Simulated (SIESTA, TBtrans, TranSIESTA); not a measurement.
# Green-function transport: Ge chain with one H atom in line, part 4 of 4

How does Ge chain with one H atom in line carry current as the voltage rises? The current runs along the third cell vector; the first and last atoms are layers of the leads.

SIESTA 5.4.2, TranSIESTA 5.4.2 and TBtrans 5.4.2; PBEsol, numerical atomic orbitals (DZP), PseudoDojo norm-conserving files converted to PSML; Green functions with half-infinite leads (the session's first sound run).

So far, transmission at the Fermi level: step 4 (T(E) at 0 V) 2.83; step 6 (bias -0.3 V) 2.82; step 8 (bias -0.6 V) 2.79.

**11. Transmission and current under bias, bias -0.9 V**

This step: PBEsol, numerical atomic orbitals (DZP), PseudoDojo norm-conserving files converted to PSML; open system by non-equilibrium Green functions (TBtrans 5.4.2).

TBT.fdf reads:

```
TS.Voltage -0.9 eV
%block TBT.k
  1 0 0 0.0
  0 1 0 0.0
  0 0 1 0.0
%endblock TBT.k
%block TBT.Contour.line
  from -2.0125 eV to 2.0125 eV
  delta 0.025 eV
  method mid-rule
%endblock TBT.Contour.line
TBT.T.Bulk true
TBT.DOS.Gf true
TBT.T.Eig 3
TBT.Elecs.Eta 0.0001 eV
TBT.DOS.A true
TBT.Current.Orb true
%include DEV.fdf
```

Command:

```sh
$ OMP_NUM_THREADS=1 mpirun -n 2 tbtrans TBT.fdf > main.tbt-0.9.out
```

Output:

```text
[set-up: chosen lines alone; mixer, timer, moment and ruler lines and repeats of a warning are left out throughout]
                           *  WELCOME TO TBtrans  *
reinit: Reading from file TBT.fdf
reinit: System Label: DEV
tbt: Number of transport k-points = 1
tbt: Electronic temperature (reference)             =  300.0000 K
tbt: Voltage                                        =   -0.9000 Volts
tbt:           >> Electrodes <<
tbt: >> Left
tbt:   Chemical shift                               =   -0.450000 eV
tbt:   Electronic temperature                       =  300.000000 K
[...]
tbt:   Chemical shift                               =    0.450000 eV
tbt:   Electronic temperature                       =  300.000000 K
tbt:   Electrode self-energy imaginary Eta          =  0.1000E-03 eV
ts:              >> TBtrans contour <<
 Left principal cell is perfect!
 Right principal cell is perfect!
Region (5): [A]-device
  [ 5 -- 9 ]
  [ 1 -- 4 ]
  [ 5 -- 8 ]
  [ 10 -- 13 ]
  [ 6 -- 9 ]
Region (2): [TRI] device region
tbt: [memory] sum of electrode and sparse: 1.138 MB
tbt: Estimated file size of DEV.TBT.nc: 3.411 MB
[...]
Currents (ensure entire Fermi function window):
Left -> Right, V [V] / I [A]: -.900000     V / -.945792E-04 A
Left -> Right, V [V] / P [W]: -.900000     V / -.423551E-04 W
```

Run time: 4.3 s. Hardware: 2 MPI ranks of Arm Neoverse V1, shared host; peak memory 0.19 GiB.

One spin; bias -0.9 V. Transmission against energy, zero at the mean Fermi level:

```
energy (eV)  transmission
    -2.0000         0.998
    -1.7500         0.999
    -1.5000         0.997
    -1.2500         0.996
    -1.0000         0.995
    -0.7500         0.998
    -0.5000          2.71
    -0.3250          2.75
    -0.2500          2.74
     0.0000          2.71
     0.2500          2.69
     0.5000          2.68
     0.7500          2.69
     1.0000          2.69
     1.2500          2.69
     1.5000          2.67
     1.7500          2.65
     2.0000          2.61
```

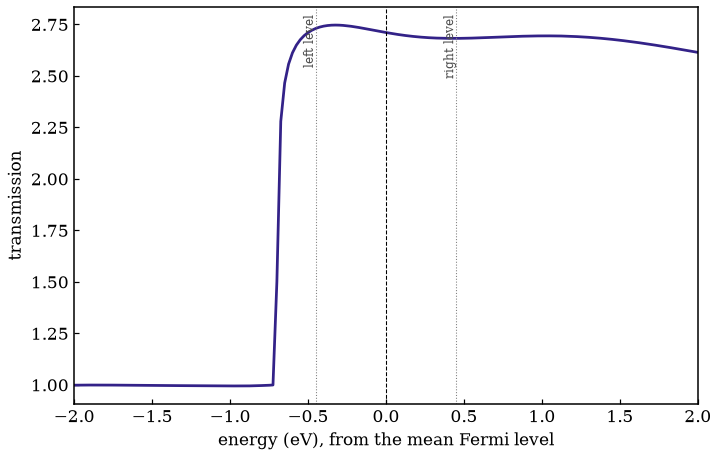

Transmission, plotted against energy.

The current is -189 μA for both spins, so I/V is 2.71 G0. TBtrans prints one spin, half of that.

**12. Comparing the runs**

The runs compared:

```
bias (V)  current (A, both spins)
    -0.9                 -1.89e-4
    -0.6                 -1.30e-4
    -0.3                 -6.56e-5
```

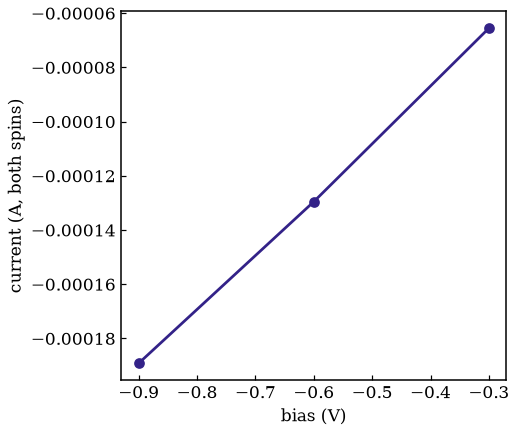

The series as plots.

The runs together. The transmission by energy, zero at the mean Fermi level:

```
energy (eV)   -0.9   -0.6   -0.3
     -2.000  0.998  1.000  1.000
     -1.800  0.999  0.999  0.999
     -1.600  0.998  0.998  0.998
     -1.400  0.997  0.997  0.997
     -1.200  0.996  0.996  0.995
     -1.000  0.995  0.995   2.07
     -0.800  0.997   2.78   2.81
     -0.600   2.61   2.79   2.83
     -0.400   2.74   2.82   2.85
     -0.375   2.74   2.82   2.85
     -0.350   2.75   2.82   2.85
     -0.325   2.75   2.82   2.85
     -0.200   2.74   2.81   2.84
      0.000   2.71   2.79   2.82
      0.200   2.69   2.76   2.80
      0.400   2.68   2.74   2.77
      0.600   2.68   2.72   2.74
      0.800   2.69   2.71   2.72
      1.000   2.69   2.70   2.70
      1.200   2.69   2.68   2.68
      1.400   2.68   2.66   2.65
      1.600   2.66   2.64   2.63
      1.800   2.64   2.62   2.61
      2.000   2.61   2.60   2.59
```

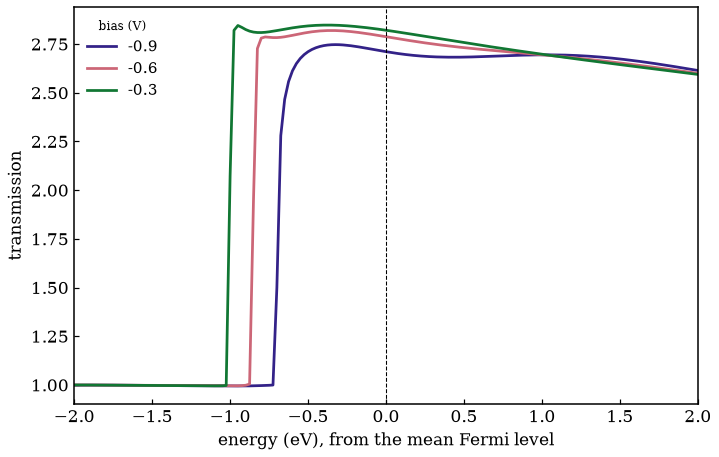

Transmission, plotted against energy.

**13. The I-V curve**

This step: PBEsol, numerical atomic orbitals (DZP), PseudoDojo norm-conserving files converted to PSML; open system by non-equilibrium Green functions (SIESTA post-processed).

The currents of all voltages are gathered, beside the estimate that a fixed zero-bias T(E) would give.

The current through one cell, both spins by bias:

```
bias (V)  self-consistent (μA)  from the zero-bias transmission (μA)
   0.000                     0                                     0
  -0.300                 -65.6                                 -65.8
  -0.600                  -130                                  -131
  -0.900                  -189                                  -197
```

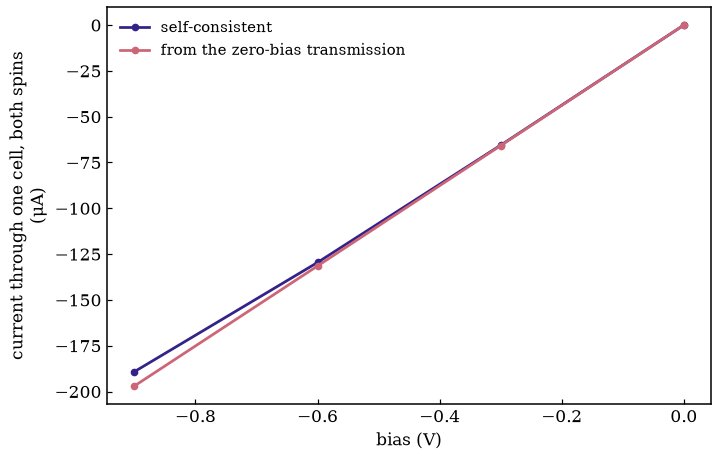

Current through one cell, both spins, plotted against bias.

**14. Outcome**

```yaml
conductance_first_run: 2.83 G₀
current_at_minus_0p9_v_first_run: -189 μA
```

What this shows: The junction conducts 2.83 G0 at zero bias and carries -189 μA at -0.9 V. The junction passes 94 % of what the lead's channels allow, close to ballistic. At -0.9 V the self-consistent current is 0.96 times what the zero-bias transmission gives. The geometry stands as built, unrelaxed; at zero bias the first case bears forces up to 4.8 eV/Å on atoms away from the electrode layers. The leads are evenly spaced chains of single atoms, an idealisation: real ones can dimerise or buckle, and some carry moments.

[Logs are printed without paths, hosts, clocks, repeated set-up lines and the standing remarks that a program may print on its own settings, such as how far it seeks lower states.]

[Hosts, paths, dates, database ids (printed as entryN), source tags and the programs' standing remarks are cut or masked in the printed files.]

[The hand estimate by Mott's formula is printed only where it lies within 25 % of the full integral.]
